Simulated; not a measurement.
**Geometry relaxation, with input and output: W16O3 (part 3 of 4)**

W16O3 (slab, 19 atoms in the cell); DFT PBE+D3(BJ), scalar-relativistic, plane waves, PAW, no spin polarisation; cutoff 420 eV, 3×3×1 k-mesh, Gaussian smearing of 0.1 eV. The structure derives from an entry of the Crystallography Open Database. The input holds or restrains some coordinates. It belongs to a series of runs on one base structure; here: 1 O3 a cell, flat, over a top W site.

Geometry of the input (Å; fractional positions):
```
6.3187  0.0000  0.0000
0.0000  6.3187  0.0000
0.0000  0.0000  22.7391
W  0.2500  0.7500  0.3518
W  0.2500  0.2500  0.3518
W  0.7500  0.7500  0.3518
W  0.7500  0.2500  0.3518
W  0.5000  0.5000  0.4213
W  0.5000  0.0000  0.4213
W  0.0000  0.5000  0.4213
W  0.0000  0.0000  0.4213
W  0.7500  0.2500  0.4941
W  0.7500  0.7500  0.4941
W  0.2500  0.2500  0.4941
W  0.2500  0.7500  0.4941
W  0.0000  0.0000  0.5565
W  0.0000  0.5000  0.5565
W  0.5000  0.0000  0.5565
W  0.5000  0.5000  0.5565
O  0.0000  0.0000  0.6699
O  0.2119  -0.0378  0.6699
O  0.2783  -0.2216  0.6699
```

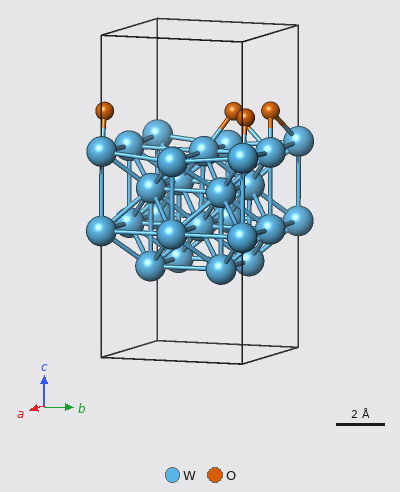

Figure 1. The geometry at step 10 of the log (ball-and-stick view of the cell of the calculation, with the vacuum cut short, seen slightly off an axis).

Trajectory as extended XYZ, continued
```
19
Lattice="6.3187 0.0000 0.0000 0.0000 6.3187 0.0000 0.0000 0.0000 22.7391" Properties=species:S:1:pos:R:3:forces:R:3 step=3 energy=-167840.48678
W     1.5797    4.7391    8.0000    0.0571  -0.0705   1.8040
W     1.5797    1.5797    8.0000    0.0130   0.0242   1.9037
W     4.7391    4.7391    8.0000   -0.0356  -0.1017   1.8487
W     4.7391    1.5797    8.0000    0.0234   0.0611   1.9026
W     3.1594    3.1594    9.5797    0.1093   0.0111  -1.8772
W     3.1594    0.0000    9.5797    0.1108   0.1098  -1.3305
W     0.0000    3.1594    9.5797   -0.1766   0.0212  -1.6563
W     0.0000    0.0000    9.5797   -0.2546   0.1268  -1.3001
W     4.7297    1.5833   11.2787   -0.0341  -0.0135  -0.2033
W     4.7239    4.7424   11.2677    0.0260   0.0605  -0.1359
W     1.5848    1.5857   11.2481   -0.0286   0.0059  -0.1734
W     1.5723    4.7590   11.2393   -0.0459   0.0070  -0.2483
W    -0.0241    0.0513   12.8587   -0.0631  -0.0446   1.2679
W     0.0373    3.1888   12.6321    0.0638  -0.0134   0.2009
W     3.1139    0.0033   12.6993   -0.0333  -0.0266   0.2530
W     3.0999    3.1700   12.6690   -0.1476   0.1009   0.0610
O     0.0015   -0.1078   14.8756   -2.4767  -0.1027  -1.5827
O     1.4186   -0.2285   14.9981    2.3784   1.1942  -0.5120
O     1.8331   -1.4617   15.1617    0.5141  -1.3500  -0.2228
19
Lattice="6.3187 0.0000 0.0000 0.0000 6.3187 0.0000 0.0000 0.0000 22.7391" Properties=species:S:1:pos:R:3:forces:R:3 step=4 energy=-167841.02130
W     1.5797    4.7391    8.0000    0.0370  -0.0580   1.7980
W     1.5797    1.5797    8.0000    0.0308   0.0216   1.8977
W     4.7391    4.7391    8.0000   -0.0522  -0.0861   1.8428
W     4.7391    1.5797    8.0000   -0.0116   0.0495   1.8979
W     3.1594    3.1594    9.5797    0.1659  -0.0175  -1.8682
W     3.1594    0.0000    9.5797    0.1586   0.1363  -1.3480
W     0.0000    3.1594    9.5797   -0.2591  -0.0158  -1.6988
W     0.0000    0.0000    9.5797   -0.3250   0.1806  -1.3656
W     4.7221    1.5827   11.2680   -0.1767   0.1522   0.1060
W     4.7266    4.7470   11.2614   -0.1441  -0.0110   0.1016
W     1.5781    1.5843   11.2400   -0.0113   0.0543   0.0855
W     1.5592    4.7611   11.2181    0.1524  -0.0958   0.0928
W    -0.0511    0.0529   12.9265   -0.2377   0.0383  -2.0036
W     0.0487    3.1892   12.6491   -0.0085  -0.0679  -0.1489
W     3.1018   -0.0035   12.7280   -0.0139  -0.1471   0.0134
W     3.0698    3.1882   12.6601   -0.1387   0.2547  -0.0557
O    -0.0361   -0.1606   14.7260   -2.8455  -0.0422   1.1261
O     1.5112   -0.2222   14.8269    3.3742  -0.7407   0.2336
O     1.9235   -1.4936   15.0671    0.3054   0.3917  -0.7096
19
Lattice="6.3187 0.0000 0.0000 0.0000 6.3187 0.0000 0.0000 0.0000 22.7391" Properties=species:S:1:pos:R:3:forces:R:3 step=5 energy=-167842.15989
W     1.5797    4.7391    8.0000   -0.0112  -0.0424   1.8101
W     1.5797    1.5797    8.0000   -0.0412   0.0103   1.9515
W     4.7391    4.7391    8.0000   -0.0238  -0.0673   1.8752
W     4.7391    1.5797    8.0000   -0.0297   0.0360   1.9313
W     3.1594    3.1594    9.5797    0.0936  -0.0669  -1.9382
W     3.1594    0.0000    9.5797    0.1869   0.1970  -1.4114
W     0.0000    3.1594    9.5797   -0.2973  -0.0433  -1.8671
W     0.0000    0.0000    9.5797   -0.3064   0.2595  -1.4819
W     4.6925    1.6009   11.2709    0.0460   0.0677  -0.1183
W     4.7083    4.7425   11.2600    0.0496  -0.0856  -0.1787
W     1.5797    1.5882   11.2417   -0.1931   0.0576  -0.0888
W     1.5635    4.7573   11.2099   -0.0506  -0.1184  -0.1203
W    -0.0842    0.0428   12.8731   -0.0909  -0.1952   0.7129
W     0.0488    3.1872   12.6341   -0.1031  -0.0114  -0.0108
W     3.0948   -0.0169   12.7381   -0.6270  -0.2285   0.9426
W     3.0423    3.2156   12.6620    0.0358   0.3567   0.2760
O    -0.1348   -0.1754   14.6486   -2.8236   0.2620  -0.9292
O     1.6791   -0.2510   14.7548    3.6264  -0.6751  -0.4835
O     2.0525   -1.5322   14.9261    0.5602   0.2847  -0.8727
19
Lattice="6.3187 0.0000 0.0000 0.0000 6.3187 0.0000 0.0000 0.0000 22.7391" Properties=species:S:1:pos:R:3:forces:R:3 step=6 energy=-167843.35462
W     1.5797    4.7391    8.0000   -0.0040  -0.0607   1.8425
W     1.5797    1.5797    8.0000   -0.0681   0.0346   2.0009
W     4.7391    4.7391    8.0000   -0.0047  -0.0503   1.8718
W     4.7391    1.5797    8.0000   -0.0414   0.0565   1.9474
W     3.1594    3.1594    9.5797    0.0456  -0.1245  -1.9636
W     3.1594    0.0000    9.5797    0.1627   0.2429  -1.3832
W     0.0000    3.1594    9.5797   -0.3454  -0.0982  -1.9834
W     0.0000    0.0000    9.5797   -0.2800   0.2830  -1.5059
W     4.6845    1.6032   11.2723    0.0762   0.0729  -0.0537
W     4.7038    4.7419   11.2566    0.0846  -0.2349  -0.1638
W     1.5748    1.5917   11.2432   -0.0599   0.1103  -0.0100
W     1.5612    4.7528   11.2042   -0.0921  -0.0309  -0.0114
W    -0.0979    0.0360   12.8935    0.4721  -0.1941  -0.3568
W     0.0468    3.1878   12.6316   -0.1874   0.0196  -0.0299
W     3.0709   -0.0292   12.7766   -1.2124  -0.2634   1.2549
W     3.0332    3.2351   12.6708    0.2034   0.3459   0.2580
O    -0.2805   -0.1715   14.5872   -2.0049   0.1510   0.5896
O     1.8652   -0.2762   14.7022    2.1173   1.8059  -1.5436
O     2.1222   -1.5407   14.8536    1.1389  -2.0665  -0.7620
19
Lattice="6.3187 0.0000 0.0000 0.0000 6.3187 0.0000 0.0000 0.0000 22.7391" Properties=species:S:1:pos:R:3:forces:R:3 step=7 energy=-167844.50600
W     1.5797    4.7391    8.0000   -0.0094  -0.1165   1.8536
W     1.5797    1.5797    8.0000   -0.0625   0.0645   2.0152
W     4.7391    4.7391    8.0000    0.0138  -0.0503   1.8736
W     4.7391    1.5797    8.0000   -0.0514   0.0644   1.9832
W     3.1594    3.1594    9.5797    0.0460  -0.1602  -1.9279
W     3.1594    0.0000    9.5797    0.1234   0.2731  -1.2926
W     0.0000    3.1594    9.5797   -0.3970  -0.1732  -2.0521
W     0.0000    0.0000    9.5797   -0.3105   0.3234  -1.4470
W     4.6818    1.5983   11.2786    0.3314   0.0889   0.1097
W     4.7027    4.7388   11.2524    0.1253  -0.2033   0.0015
W     1.5728    1.6025   11.2474    0.0377  -0.0436   0.1067
W     1.5564    4.7453   11.2022   -0.0984   0.0848  -0.0374
W    -0.0766    0.0121   12.9189    0.3774  -0.0265  -0.8993
W     0.0362    3.1874   12.6342   -0.2309  -0.0085  -0.1165
W     3.0099   -0.0441   12.8358   -0.6564  -0.1902   0.8815
W     3.0410    3.2590   12.6873    0.1995   0.3646   0.2064
O    -0.4343   -0.1406   14.5763   -1.3411   0.0445   1.0539
O     2.0373   -0.2476   14.6123    0.9142   0.8612  -1.2674
O     2.2100   -1.6050   14.7594    0.9860  -1.1978  -1.0505
19
Lattice="6.3187 0.0000 0.0000 0.0000 6.3187 0.0000 0.0000 0.0000 22.7391" Properties=species:S:1:pos:R:3:forces:R:3 step=8 energy=-167845.01005
W     1.5797    4.7391    8.0000   -0.0136  -0.1490   1.8534
W     1.5797    1.5797    8.0000   -0.0556   0.0834   2.0257
W     4.7391    4.7391    8.0000    0.0321  -0.0648   1.8923
W     4.7391    1.5797    8.0000   -0.0633   0.0783   2.0325
W     3.1594    3.1594    9.5797    0.0552  -0.2060  -1.8833
W     3.1594    0.0000    9.5797    0.1219   0.2949  -1.2580
W     0.0000    3.1594    9.5797   -0.3552  -0.2150  -2.1013
W     0.0000    0.0000    9.5797   -0.3099   0.3904  -1.4035
W     4.6963    1.5995   11.2830    0.3615   0.0447   0.1876
W     4.7107    4.7346   11.2458    0.1177  -0.0780   0.1085
W     1.5766    1.6086   11.2548    0.0610  -0.1117   0.1542
W     1.5514    4.7446   11.1975   -0.0711   0.0579  -0.1311
W    -0.0588   -0.0051   12.9262   -0.7968   0.0050   0.5669
W     0.0267    3.1878   12.6351   -0.2418  -0.0908  -0.2327
W     2.9699   -0.0554   12.8709    1.2720   0.1691  -1.6290
W     3.0583    3.2869   12.7000    0.0810   0.4761   0.2326
O    -0.5704   -0.1223   14.5935   -0.3518   0.1196  -0.7644
O     2.1301   -0.2473   14.5103   -0.8439   0.3146   1.3355
O     2.3174   -1.6714   14.6117    0.9991  -1.1198  -0.9867
19
Lattice="6.3187 0.0000 0.0000 0.0000 6.3187 0.0000 0.0000 0.0000 22.7391" Properties=species:S:1:pos:R:3:forces:R:3 step=9 energy=-167845.40703
W     1.5797    4.7391    8.0000   -0.0099  -0.1603   1.8251
W     1.5797    1.5797    8.0000   -0.0661   0.1002   2.0186
W     4.7391    4.7391    8.0000    0.0452  -0.0663   1.8835
W     4.7391    1.5797    8.0000   -0.0490   0.0975   2.0317
W     3.1594    3.1594    9.5797    0.0573  -0.2488  -1.9298
W     3.1594    0.0000    9.5797    0.1258   0.2935  -1.3294
W     0.0000    3.1594    9.5797   -0.2864  -0.2451  -2.2045
W     0.0000    0.0000    9.5797   -0.2757   0.4355  -1.4874
W     4.7097    1.6042   11.2754    0.3765  -0.0229   0.1311
W     4.7222    4.7298   11.2311    0.0329   0.0402   0.0823
W     1.5828    1.6094   11.2545    0.0425  -0.1258   0.1360
W     1.5523    4.7441   11.1877   -0.0354   0.0384  -0.1786
W    -0.0719   -0.0098   12.9104   -0.6048  -0.0556   0.3692
W     0.0279    3.1864   12.6310   -0.2531  -0.1528  -0.2829
W     3.0002   -0.0585   12.8351    1.3475   0.3711  -1.6257
W     3.0722    3.2989   12.6978   -0.0826   0.5624   0.5163
O    -0.6607   -0.1581   14.5481   -0.2910   0.1138  -0.5049
O     2.1303   -0.3311   14.4406   -1.0328   0.2193   1.4915
O     2.4418   -1.7678   14.4882    0.9586  -1.1964  -0.9394
19
Lattice="6.3187 0.0000 0.0000 0.0000 6.3187 0.0000 0.0000 0.0000 22.7391" Properties=species:S:1:pos:R:3:forces:R:3 step=10 energy=-167845.86782
W     1.5797    4.7391    8.0000   -0.0298  -0.1714   1.8071
W     1.5797    1.5797    8.0000   -0.0976   0.1352   2.0221
W     4.7391    4.7391    8.0000    0.0593  -0.0764   1.9095
W     4.7391    1.5797    8.0000   -0.0084   0.1208   2.0479
W     3.1594    3.1594    9.5797    0.0458  -0.2832  -1.8761
W     3.1594    0.0000    9.5797    0.1191   0.2778  -1.3494
W     0.0000    3.1594    9.5797   -0.1884  -0.2257  -2.2710
W     0.0000    0.0000    9.5797   -0.1912   0.4754  -1.5783
W     4.7284    1.6082   11.2712    0.3295  -0.0268  -0.0167
W     4.7285    4.7318   11.2216    0.0242   0.1183  -0.0611
W     1.5907    1.6101   11.2608   -0.0566  -0.1150   0.0025
W     1.5550    4.7504   11.1820   -0.0223  -0.0226  -0.2341
W    -0.0917   -0.0163   12.9037   -0.2973  -0.0901   0.5605
W     0.0227    3.1850   12.6205   -0.2348  -0.2504  -0.2900
W     3.0552   -0.0391   12.7897    0.2801   0.1485   0.1620
W     3.0814    3.3214   12.7130   -0.1031   0.5473   0.7598
O    -0.7580   -0.1506   14.5209   -0.1917   0.1279  -0.6687
O     2.1098   -0.4057   14.4176   -0.2462   0.3616  -0.1338
O     2.5693   -1.8682   14.3807    0.8096  -1.0519  -0.7896
19
Lattice="6.3187 0.0000 0.0000 0.0000 6.3187 0.0000 0.0000 0.0000 22.7391" Properties=species:S:1:pos:R:3:forces:R:3 step=11 energy=-167846.29852
W     1.5797    4.7391    8.0000   -0.0137  -0.1844   1.7305
W     1.5797    1.5797    8.0000   -0.1351   0.1303   2.0025
W     4.7391    4.7391    8.0000    0.0852  -0.0847   1.9050
W     4.7391    1.5797    8.0000    0.0353   0.1509   2.0513
W     3.1594    3.1594    9.5797    0.0208  -0.2916  -1.8542
W     3.1594    0.0000    9.5797    0.1458   0.2352  -1.3805
W     0.0000    3.1594    9.5797   -0.1655  -0.2132  -2.3337
W     0.0000    0.0000    9.5797   -0.0448   0.4264  -1.6391
W     4.7443    1.6021   11.2594    0.3201   0.1255  -0.1280
W     4.7285    4.7365   11.2105    0.2171   0.1422  -0.2946
W     1.5999    1.6046   11.2627   -0.2517  -0.0476  -0.1716
W     1.5642    4.7490   11.1745   -0.1489  -0.0024  -0.2563
W    -0.0911   -0.0300   12.8801   -0.3563  -0.1872   0.8124
W     0.0111    3.1722   12.5944   -0.0780  -0.3000  -0.2304
W     3.0823   -0.0242   12.7932   -0.3105  -0.2563   1.1633
W     3.0951    3.3373   12.7413    0.0612   0.2694   0.5850
O    -0.9340   -0.1640   14.4268   -0.0238   0.1813  -0.6786
O     2.0639   -0.4605   14.3728   -0.6284   2.5046  -0.9918
O     2.6955   -1.9646   14.3009    1.2714  -2.5989  -0.2924
19
Lattice="6.3187 0.0000 0.0000 0.0000 6.3187 0.0000 0.0000 0.0000 22.7391" Properties=species:S:1:pos:R:3:forces:R:3 step=12 energy=-167847.23338
W     1.5797    4.7391    8.0000   -0.0132  -0.1138   1.6039
W     1.5797    1.5797    8.0000   -0.0890   0.0621   1.8599
W     4.7391    4.7391    8.0000    0.0047  -0.1269   1.7144
W     4.7391    1.5797    8.0000   -0.0335   0.1648   1.8765
W     3.1594    3.1594    9.5797   -0.0590  -0.2199  -1.8233
W     3.1594    0.0000    9.5797    0.2785   0.1820  -1.3957
W     0.0000    3.1594    9.5797   -0.1789  -0.1746  -2.3985
W     0.0000    0.0000    9.5797    0.1953   0.4109  -1.5902
W     4.7667    1.5981   11.2416    0.0386   0.1164  -0.2675
W     4.7353    4.7510   11.1925    0.2624   0.0047  -0.3642
W     1.5945    1.5865   11.2587   -0.1478   0.0164  -0.2692
W     1.5659    4.7480   11.1624   -0.2092  -0.0938  -0.1152
W    -0.1175   -0.0447   12.8871    0.4357  -0.0516   0.2067
W    -0.0009    3.1457   12.5599    0.4079  -0.0477   0.1824
W     3.1067   -0.0118   12.8400   -1.4230  -0.3870   1.6514
W     3.1087    3.3577   12.7844    0.6201  -1.5349  -2.0177
O    -1.0585   -0.1302   14.3636   -0.3706   0.1211   0.0179
O     2.0610   -0.4294   14.3191   -1.4138   4.8986  -1.4203
O     2.8289   -2.0890   14.2324    1.6948  -3.2282   2.5447
19
Lattice="6.3187 0.0000 0.0000 0.0000 6.3187 0.0000 0.0000 0.0000 22.7391" Properties=species:S:1:pos:R:3:forces:R:3 step=13 energy=-167848.65254
W     1.5797    4.7391    8.0000   -0.0185  -0.0550   1.5963
W     1.5797    1.5797    8.0000   -0.0196   0.0256   1.7955
W     4.7391    4.7391    8.0000   -0.0391  -0.1336   1.6250
W     4.7391    1.5797    8.0000   -0.0649   0.0930   1.8007
W     3.1594    3.1594    9.5797   -0.0551  -0.1616  -1.8835
W     3.1594    0.0000    9.5797    0.3071   0.1756  -1.4390
W     0.0000    3.1594    9.5797   -0.1422  -0.1361  -2.5065
W     0.0000    0.0000    9.5797    0.2140   0.4199  -1.6402
W     4.7799    1.5984   11.2282   -0.1680  -0.0982  -0.1812
W     4.7474    4.7575   11.1764    0.1462  -0.0633  -0.0514
W     1.5873    1.5769   11.2474   -0.0077  -0.0299  -0.2285
W     1.5618    4.7436   11.1540    0.0110  -0.0722   0.2348
W    -0.1202   -0.0508   12.8982    0.3759   0.0875  -0.1060
W     0.0066    3.1323   12.5506    0.5187   0.1057   0.1555
W     3.0803   -0.0111   12.8929   -0.5844  -0.0612   0.2817
W     3.1328    3.3290   12.7693    0.7554  -2.0960  -3.2603
O    -1.1250   -0.1102   14.3346   -0.5180   0.1129   0.1654
O     2.0070   -0.2684   14.2793   -1.2578   2.2456  -0.2692
O     2.9410   -2.2529   14.2515    0.5466  -0.3572   3.9041
19
Lattice="6.3187 0.0000 0.0000 0.0000 6.3187 0.0000 0.0000 0.0000 22.7391" Properties=species:S:1:pos:R:3:forces:R:3 step=14 energy=-167848.92950
W     1.5797    4.7391    8.0000   -0.0152  -0.0465   1.6931
W     1.5797    1.5797    8.0000   -0.0040   0.0038   1.7981
W     4.7391    4.7391    8.0000   -0.0328  -0.0803   1.6508
W     4.7391    1.5797    8.0000   -0.0547   0.0719   1.8064
W     3.1594    3.1594    9.5797    0.0056  -0.0965  -2.0927
W     3.1594    0.0000    9.5797    0.3811   0.0873  -1.5183
W     0.0000    3.1594    9.5797   -0.1409  -0.1473  -2.5289
W     0.0000    0.0000    9.5797    0.1345   0.3206  -1.7729
W     4.7721    1.5976   11.2202    0.0796  -0.2672   0.0307
W     4.7640    4.7498   11.1718   -0.0952  -0.0733   0.2598
W     1.5838    1.5780   11.2245   -0.0278  -0.0088  -0.0268
W     1.5607    4.7367   11.1669    0.2660  -0.0423   0.3478
W    -0.0981   -0.0432   12.9199   -0.1382   0.0969   0.1566
W     0.0474    3.1386   12.5717    0.2434   0.0455  -0.2095
W     3.0079   -0.0169   12.9194    0.8851  -0.4750  -0.4002
W     3.1771    3.2306   12.6787   -0.3555   1.8643   4.4728
O    -1.1453   -0.0871   14.3307   -0.4466   0.1302  -0.0568
O     1.9043   -0.1058   14.2678   -1.5906   0.9737   0.3625
O     2.9659   -2.3324   14.4207    0.9044  -2.3570  -3.9760
19
Lattice="6.3187 0.0000 0.0000 0.0000 6.3187 0.0000 0.0000 0.0000 22.7391" Properties=species:S:1:pos:R:3:forces:R:3 step=15 energy=-167849.81929
W     1.5797    4.7391    8.0000   -0.0513  -0.0246   1.7413
W     1.5797    1.5797    8.0000   -0.0317  -0.0028   1.8348
W     4.7391    4.7391    8.0000    0.0149  -0.0861   1.6796
W     4.7391    1.5797    8.0000   -0.0329   0.0646   1.7976
W     3.1594    3.1594    9.5797    0.0028  -0.0931  -1.8232
W     3.1594    0.0000    9.5797    0.3783   0.0375  -1.3013
W     0.0000    3.1594    9.5797   -0.0383  -0.0957  -2.3993
W     0.0000    0.0000    9.5797    0.1887   0.2755  -1.4983
W     4.7702    1.5995   11.2259    0.0922  -0.3614  -0.1983
W     4.7607    4.7425   11.1845    0.0273   0.0900   0.0656
W     1.6025    1.5751   11.2351   -0.2478  -0.0537  -0.2238
W     1.5773    4.7357   11.1895    0.0645  -0.0438   0.1209
W    -0.1485   -0.0282   12.9162    0.1689   0.0950   0.7748
W     0.0596    3.1290   12.5667    0.2144   0.0417  -0.1672
W     3.0130   -0.0232   12.9426   -0.0145  -0.0171   0.3449
W     3.1922    3.2437   12.7597    0.0360   0.0198   0.2375
O    -1.2932   -0.0320   14.2906   -0.4353   0.0649  -0.5985
O     1.7335   -0.0553   14.2119   -0.5401   0.4100  -0.5470
O     3.0981   -2.4681   14.3876    0.2054  -0.3207   0.1653
19
Lattice="6.3187 0.0000 0.0000 0.0000 6.3187 0.0000 0.0000 0.0000 22.7391" Properties=species:S:1:pos:R:3:forces:R:3 step=16 energy=-167850.03890
W     1.5797    4.7391    8.0000   -0.0325  -0.0011   1.7535
W     1.5797    1.5797    8.0000   -0.0046  -0.0352   1.8348
W     4.7391    4.7391    8.0000   -0.0220  -0.0529   1.6680
W     4.7391    1.5797    8.0000   -0.0735   0.0587   1.7551
W     3.1594    3.1594    9.5797    0.0142  -0.0774  -1.7630
W     3.1594    0.0000    9.5797    0.3822  -0.0568  -1.3169
W     0.0000    3.1594    9.5797    0.0192  -0.0450  -2.4732
W     0.0000    0.0000    9.5797    0.2917   0.1432  -1.5448
W     4.7798    1.5882   11.2059   -0.1718  -0.2619  -0.0698
W     4.7683    4.7530   11.1772   -0.0904  -0.1131   0.2645
W     1.5973    1.5556   11.2203    0.0684   0.1376  -0.0434
W     1.5863    4.7318   11.1961    0.0992  -0.1259   0.1889
W    -0.1759   -0.0291   12.9384    0.2703   0.1716  -0.2262
W     0.0670    3.1037   12.5370    0.2743   0.2200   0.1879
W     3.0049   -0.0133   12.9984    1.2890   0.1123  -0.9842
W     3.2215    3.2268   12.7873   -0.1343  -0.0751  -0.3336
O    -1.4569    0.0253   14.2010   -0.6544  -0.0095  -0.1110
O     1.6747   -0.0238   14.1500   -1.6145   0.1475   0.9016
O     3.2022   -2.5706   14.4403    0.0887  -0.1367   0.3098
```

Run time: the PBE+D3(BJ) relaxation behind this (19 atoms in its input) took 19 min (wall time) on 4 threads of Intel Xeon at 2.5 GHz (Skylake/Cascade Lake), with a peak memory of 2.7 GiB. Command: `dft run input.yaml --threads 4 --pin off --max-ram 10240MiB --backend cpu --events-out ev --progress --plain --runs-dir out`. The host was shared with other jobs. The program was a development build.
